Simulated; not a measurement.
# V/AlN/V: the effect of an inserted layer, part 4 of 7

The clean V/AlN/V junction against two with a changed interface. Both electrodes are V bcc(001); the barrier is AlN rock salt(001) (non-polar). In the first transport cell, after relaxation, the nearest pair of electrode and barrier is V–N at 1.99 Å, along the normal, at the lower face and V–N at 1.99 Å, along the normal, at the upper one. Added layers are forced onto the same net, whatever their own spacing. All share a net of side 2.98 Å, which strains the lower electrode by +0.0 % and the barrier by +3.5 %, against typed lattice constants near PBE's. The first steps treat the bulk electrodes alone.

PBE DFT, plane waves, PAW files (the session's first sound run).

So far, transmission at the Fermi level (a spin, zone mean): step 4 (transmission over a wide range of energy, atomic planes in the barrier 4, gap …) 0.00290; step 5 (conductance on a fine mesh, atomic planes in the barrier 4, gap between the …) 0.00287.

**6. Relaxing the interfaces, 18 atoms, inserted VN layer at the left face**

This step: PBE DFT, plane waves, PAW files.

System of this step: V/VN layer/AlN/V. The cell holds 18 atoms: 9 V, 5 N and 4 Al. Its edges and angles: a = 2.980 Å, b = 2.980 Å, c = 38.203 Å, α = 90.0°, β = 90.0°, γ = 90.0°. Vacuum lies along c.

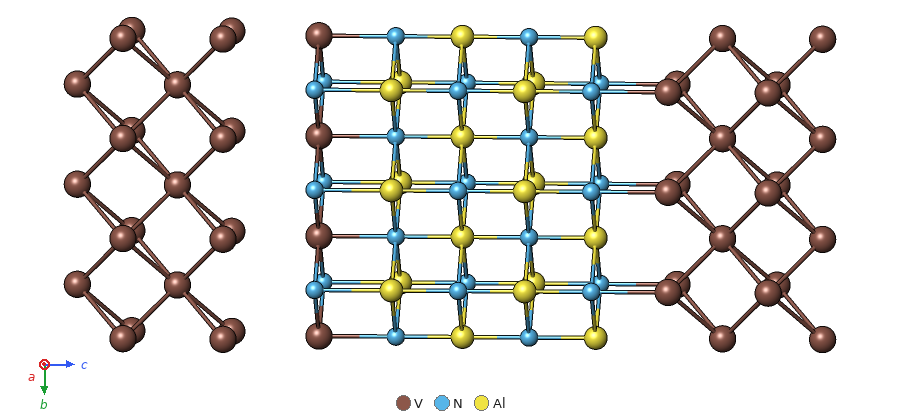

The cell of this step (vanadium brown, nitrogen blue, aluminium yellow). 1×3×1 cells are drawn. Some periodic images of atoms are drawn too.

The new interface needs a relaxation of its own, since bond lengths at the faces set the dipole and the overlap. A short slab in vacuum serves: only the barrier and the layers next to it are taken over, and later cells can add or drop layers in the barrier's middle. The dipole correction removes the field that unlike faces would set up across the vacuum.

The input, input.yaml:

```yaml
crystal:
  lattice:
    - [2.98, 0.0, 0.0]
    - [0.0, 2.98, 0.0]
    - [0.0, 0.0, 38.2032609232]
  atoms:
    - { symbol: V, position: [0.5, 0.5, 0.2094062079] }
    - { symbol: V, position: [0.0, 0.0, 0.2484081141] }
    - { symbol: V, position: [0.5, 0.5, 0.2874100204] }
    - { symbol: V, position: [0.0, 0.0, 0.3264119266] }
    - { symbol: V, position: [0.5, 0.0, 0.3978674802] }
    - { symbol: "N", position: [0.0, 0.5, 0.3978674802] }
    - { symbol: "N", position: [0.5, 0.0, 0.4578100072] }
    - { symbol: Al, position: [0.0, 0.5, 0.4578100072] }
    - { symbol: "N", position: [0.0, 0.5, 0.509755187] }
    - { symbol: Al, position: [0.5, 0.0, 0.509755187] }
    - { symbol: "N", position: [0.5, 0.0, 0.5617003667] }
    - { symbol: Al, position: [0.0, 0.5, 0.5617003667] }
    - { symbol: "N", position: [0.0, 0.5, 0.6136455464] }
    - { symbol: Al, position: [0.5, 0.0, 0.6136455464] }
    - { symbol: V, position: [0.0, 0.5, 0.6735880734] }
    - { symbol: V, position: [0.5, 0.0, 0.7125899796] }
    - { symbol: V, position: [0.0, 0.5, 0.7515918859] }
    - { symbol: V, position: [0.5, 0.0, 0.7905937921] }
kpoints:
  mp_grid: { grid: [8, 8, 1] }
scf:
  occupations: { method: fermi_dirac, width: 0.1 }
  max_iter: 150
hamiltonian:
  xc: pbe
efield:
  axis: 3
  dipole_correction: true
relax:
  f_tol: 0.04
  max_steps: 60
output:
  forces: true
```

On the command line:

```
$ dft run input.yaml --threads 4 --pin off --max-ram 10240MiB --backend cpu --events-out ev --progress --plain --runs-dir out
```

Numbers of over 12 decimals in the logs are rounded to 6 here.

The program printed:

```text
[...]
Crystal: 18 atoms, lattice volume = 339.260 Å³
Basis set: ecut = 420 eV, 6435 PW (Γ), exchange–correlation on 40×40×512 points (8 copies of the dense FFT grid, shifted against one another)
Bands: 95, of which v1, the nominal top of the filled ones, is band 77 counted from 1 (76 counted from 0)
Symmetry: 4 space group operations
[...]
k-points: 25 of 64
[...]
SCF iter   1: F=—  HF=-30287.233407 eV  |F-HF|=—  |Δ(HF+E_count)|=         —  Δρ=2.00e-2  dr2=3.48e1  ethr=1.77e-3  p=0.008 e·Å  D=4.33e-3 V/Å  ΔV_dip=-0.17 eV  dr2_dipole=4.20e1  V_vac-E_F(+/−)=3.73/3.89 eV  ⟨swp⟩=8.6  Hψ=10780  notcnv=0
[...]
SCF iter   7: F=-30287.101278 eV  HF=-30287.101281 eV  |F-HF|=3.25e-6  |Δ(HF+E_count)|=   6.94e-7  Δρ=3.75e-5  dr2=7.46e-6  ethr=2.60e-8  p=-0.001 e·Å  D=-2.93e-4 V/Å  ΔV_dip=0.01 eV  dr2_dipole=1.44e-7  V_vac-E_F(+/−)=3.89/3.88 eV  ⟨swp⟩=4.8  Hψ=7634  notcnv=0
[...]
SCF 1 converged in 7 iterations: F = -30287.101278 eV  dr2 = 7.46e-6
[...]
relax step   1: F+E_penalty+E_count = -30287.10127810 eV  Δ(F+E_penalty+E_count) = +0.000e0 eV  max|allowed force component| = 8.282e-1 eV/Å  Δτ_max = 0.0000 Å  (7 SCF iters, dr2 threshold 4.00e-5 eV, accepted)
[...]
SCF iter   1: F=—  HF=-30288.186160 eV  |F-HF|=—  |Δ(HF+E_count)|=         —  Δρ=4.10e-2  dr2=6.73e1  ethr=3.10e-3  p=-0.001 e·Å  D=-2.93e-4 V/Å  ΔV_dip=0.01 eV  dr2_dipole=1.73e-2  V_vac-E_F(+/−)=3.98/3.96 eV  ⟨swp⟩=5.2  Hψ=6330  notcnv=0
[...]
SCF iter   8: F=-30287.519564 eV  HF=-30287.519576 eV  |F-HF|=1.23e-5  |Δ(HF+E_count)|=   8.10e-6  Δρ=4.38e-5  dr2=1.59e-5  ethr=2.78e-8  p=-0.000 e·Å  D=-2.48e-4 V/Å  ΔV_dip=0.01 eV  dr2_dipole=1.84e-7  V_vac-E_F(+/−)=3.85/3.84 eV  ⟨swp⟩=4.7  Hψ=7279  notcnv=0
[...]
SCF 2 converged in 8 iterations: F = -30287.519564 eV  dr2 = 1.59e-5
relax step   2: F+E_penalty+E_count = -30287.51956371 eV  Δ(F+E_penalty+E_count) = -4.183e-1 eV  max|allowed force component| = 7.147e-1 eV/Å  Δτ_max = 0.1945 Å  (8 SCF iters, dr2 threshold 4.29e-5 eV, accepted)
SCF iter   1: F=—  HF=-30288.251310 eV  |F-HF|=—  |Δ(HF+E_count)|=         —  Δρ=3.17e-2  dr2=3.80e1  ethr=3.10e-3  p=-0.000 e·Å  D=-2.48e-4 V/Å  ΔV_dip=0.01 eV  dr2_dipole=5.84e-1  V_vac-E_F(+/−)=3.92/3.91 eV  ⟨swp⟩=4.8  Hψ=6072  notcnv=0
[...]
SCF iter   8: F=-30287.830610 eV  HF=-30287.830614 eV  |F-HF|=3.87e-6  |Δ(HF+E_count)|=   4.26e-6  Δρ=2.75e-5  dr2=6.22e-6  ethr=2.07e-8  p=-0.001 e·Å  D=-3.83e-4 V/Å  ΔV_dip=0.01 eV  dr2_dipole=9.43e-8  V_vac-E_F(+/−)=3.82/3.81 eV  ⟨swp⟩=4.6  Hψ=7208  notcnv=0
SCF 3 converged in 8 iterations: F = -30287.830610 eV  dr2 = 6.22e-6
[...]
relax step   3: F+E_penalty+E_count = -30287.83060972 eV  Δ(F+E_penalty+E_count) = -3.110e-1 eV  max|allowed force component| = 6.270e-1 eV/Å  Δτ_max = 0.1946 Å  (8 SCF iters, dr2 threshold 3.19e-5 eV, accepted)
[...]
relax step   4: F+E_penalty+E_count = -30288.07354853 eV  Δ(F+E_penalty+E_count) = -2.429e-1 eV  max|allowed force component| = 3.153e-1 eV/Å  Δτ_max = 0.1948 Å  (7 SCF iters, dr2 threshold 1.00e-4 eV, accepted)
[...]
relax step   5: F+E_penalty+E_count = -30288.26361951 eV  Δ(F+E_penalty+E_count) = -1.901e-1 eV  max|allowed force component| = 3.974e-1 eV/Å  Δτ_max = 0.2000 Å  (10 SCF iters, dr2 threshold 2.52e-5 eV, accepted)
[...]
relax step   6: F+E_penalty+E_count = -30288.38033652 eV  Δ(F+E_penalty+E_count) = -1.167e-1 eV  max|allowed force component| = 1.657e-1 eV/Å  Δτ_max = 0.2000 Å  (8 SCF iters, dr2 threshold 3.99e-5 eV, accepted)
[...]
relax step   7: F+E_penalty+E_count = -30288.40892160 eV  Δ(F+E_penalty+E_count) = -2.859e-2 eV  max|allowed force component| = 1.205e-1 eV/Å  Δτ_max = 0.1549 Å  (10 SCF iters, dr2 threshold 4.77e-6 eV, accepted)
[...]
relax step   8: F+E_penalty+E_count = -30288.41031895 eV  Δ(F+E_penalty+E_count) = -1.397e-3 eV  max|allowed force component| = 3.029e-2 eV/Å  Δτ_max = 0.0158 Å  (7 SCF iters, dr2 threshold 2.52e-6 eV, accepted)
[...]
SCF iter   4: F=-30288.410319 eV  HF=-30288.410319 eV  |F-HF|=5.17e-8  |Δ(HF+E_count)|=   6.61e-9  Δρ=2.74e-6  dr2=6.73e-8  ethr=6.49e-11  p=-0.001 e·Å  D=-5.30e-4 V/Å  ΔV_dip=0.02 eV  dr2_dipole=2.37e-9  V_vac-E_F(+/−)=3.79/3.77 eV  ⟨swp⟩=5.0  Hψ=7863  notcnv=0
SCF 9 converged in 4 iterations: F = -30288.410319 eV  dr2 = 6.73e-8
relax step   9: F+E_penalty+E_count = -30288.41031925 eV  Δ(F+E_penalty+E_count) = -2.941e-7 eV  max|allowed force component| = 3.024e-2 eV/Å  Δτ_max = 0.0000 Å  (4 SCF iters, accepted)
SCF converged after 4 iterations
Free energy (F): -30288.410319 eV
[...]
Internal energy: -30287.941064 eV  (E = F + TS)
E sigma→0 (E₀):  -30288.175692 eV
Entropy (-TS):   -0.469255 eV (-26.070 meV/atom)
Fermi energy:    7.307866 eV
Dipole field:    D = -0.000580 V/Å  (p = -0.001088 e·Å, saw-weighted, corrected)
Work function:   Φ+ = 3.7948 eV   Φ− = 3.7727 eV
[...]
--- Forces (eV/Å), atoms counted from 1 ---
  atom   1  V      0.00000000     0.00000000     0.01730885
  atom   2  V     -0.00000000     0.00000000    -0.00577873
  atom   3  V     -0.00000000     0.00000000    -0.01847320
  atom   4  V      0.00000000     0.00000000     0.00242710
  atom   5  V      0.00000000     0.00000000     0.01556119
  atom   6  N     -0.00000000     0.00000000    -0.01567438
  atom   7  N     -0.00000000     0.00000000    -0.01974647
  atom   8  Al     0.00000000     0.00000000     0.01474674
  atom   9  N     -0.00000000     0.00000000    -0.01006248
  atom  10  Al     0.00000000     0.00000000     0.01091645
  atom  11  N      0.00000000     0.00000000     0.00717924
  atom  12  Al    -0.00000000     0.00000000    -0.01776889
  atom  13  N      0.00000000     0.00000000     0.03024265
  atom  14  Al    -0.00000000     0.00000000    -0.00585358
  atom  15  V      0.00000000     0.00000000     0.00370675
  atom  16  V     -0.00000000     0.00000000    -0.00395231
  atom  17  V     -0.00000000     0.00000000    -0.00844692
  atom  18  V      0.00000000     0.00000000     0.00370869
  max |Σ_I F_I| component: 4.07e-5 eV/Å
--- Relaxed structure (9 steps of the walk, 9 accepted, 0 SCFs on fresh bases) ---
  F+E_penalty+E_count = -30288.41031925 eV   max|allowed force component| = 3.024e-2 eV/Å
  atoms:
    - { symbol: V, position: [0.5, 0.5, 0.234269] }
    - { symbol: V, position: [4.495855998188242e-17, 0.0, 0.269467] }
    - { symbol: V, position: [0.5, 0.5, 0.307958] }
    - { symbol: V, position: [5.0794410827965365e-17, 0.0, 0.350204] }
    - { symbol: V, position: [0.5, 0.0, 0.398298] }
    - { symbol: N, position: [6.549933081514144e-19, 0.5, 0.398174] }
    - { symbol: N, position: [0.5, 0.0, 0.454667] }
    - { symbol: Al, position: [-9.683987228954312e-18, 0.5, 0.453274] }
    - { symbol: N, position: [-7.481219677999144e-18, 0.5, 0.506251] }
    - { symbol: Al, position: [0.5, 0.0, 0.505990] }
    - { symbol: N, position: [0.5, 0.0, 0.558609] }
    - { symbol: Al, position: [-8.73785434360627e-18, 0.5, 0.557608] }
    - { symbol: N, position: [-9.463549195008676e-18, 0.5, 0.609213] }
    - { symbol: Al, position: [0.5, 0.0, 0.610863] }
    - { symbol: V, position: [-2.667428675749001e-17, 0.5, 0.661094] }
    - { symbol: V, position: [0.5, 0.0, 0.696355] }
    - { symbol: V, position: [-3.1261861335370206e-17, 0.5, 0.736949] }
    - { symbol: V, position: [0.5, 0.0, 0.772314] }
```

It took 3.3 min on 4 threads of AMD EPYC 7R13 (Zen 3), shared host; peak memory 1.4 GiB.

The steps of the relaxation:

```tsv
step	energy less that of the first step (eV)	largest force component (eV/Å)
1	0.0000	0.8282
2	-0.4183	0.7147
3	-0.7293	0.6270
4	-0.9723	0.3153
5	-1.1623	0.3974
6	-1.2791	0.1657
7	-1.3076	0.1205
8	-1.3090	0.0303
9	-1.3090	0.0302
```

The run keeps the 4 symmetry operations that it works with, so distortions that break them were not tested.

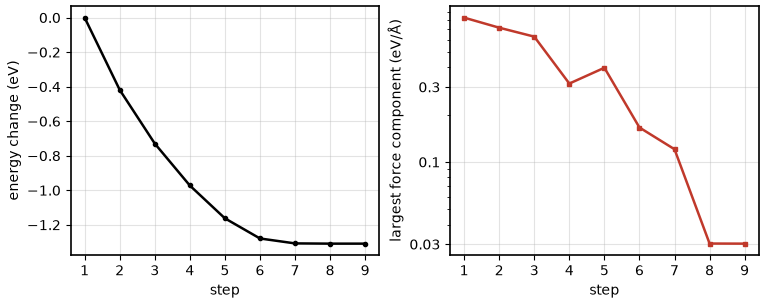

Energy and largest force along the relaxation.

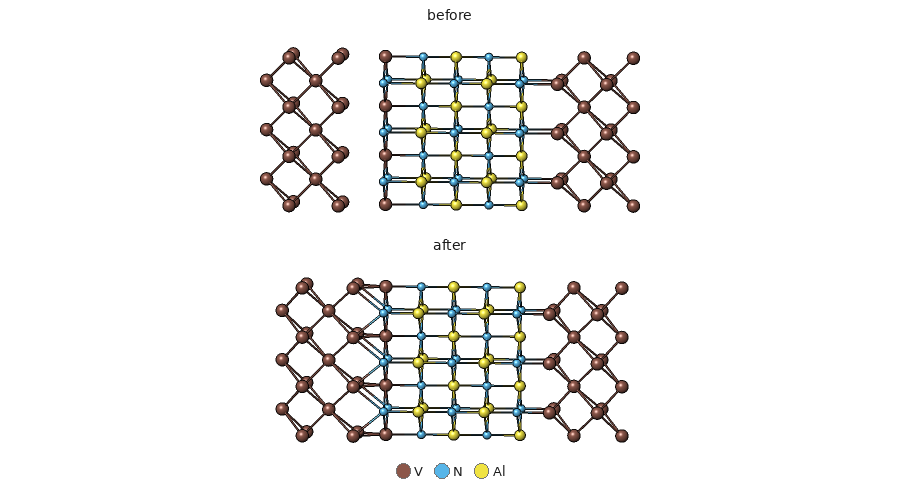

The structure before and after the relaxation, drawn at the same scale.

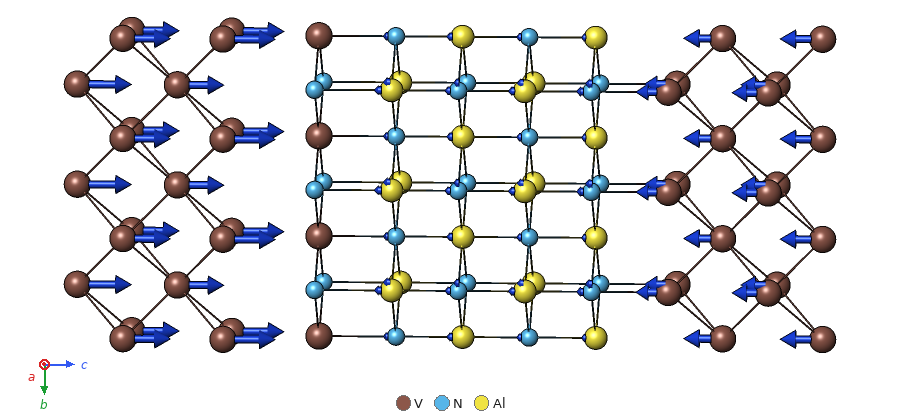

Displacements in the relaxation, exaggerated; the longest in the cell stands for 0.95 Å. 1×3×1 cells are drawn. Some periodic images of atoms are drawn too.

The atoms that moved most (Å):

```tsv
atom	dx	dy	dz	length
V1	0.000	0.000	0.950	0.950
V4	0.000	0.000	0.909	0.909
V2	0.000	0.000	0.805	0.805
V3	0.000	0.000	0.785	0.785
V18	0.000	0.000	-0.698	0.698
V16	0.000	0.000	-0.620	0.620
V17	0.000	0.000	-0.559	0.559
V15	0.000	0.000	-0.477	0.477
```

Numbers from this step:

```yaml
free_energy: -30288.4103 eV
fermi_energy: 7.308 eV
```

The largest force component on a free atom ends at 0.030 eV/Å. At one or more of this run's solves the program warned of density in the dipole ramp over its bound, where dipole, forces and levels can be off.

(Part 4 of 7 ends here.)

[Logs are printed without paths, hosts, clocks, repeated set-up lines and the standing remarks that a program may print on its own settings, such as how far it seeks lower states.]

[Hosts, paths, dates, database ids (printed as entryN), source tags and the programs' standing remarks are cut or masked in the printed files.]
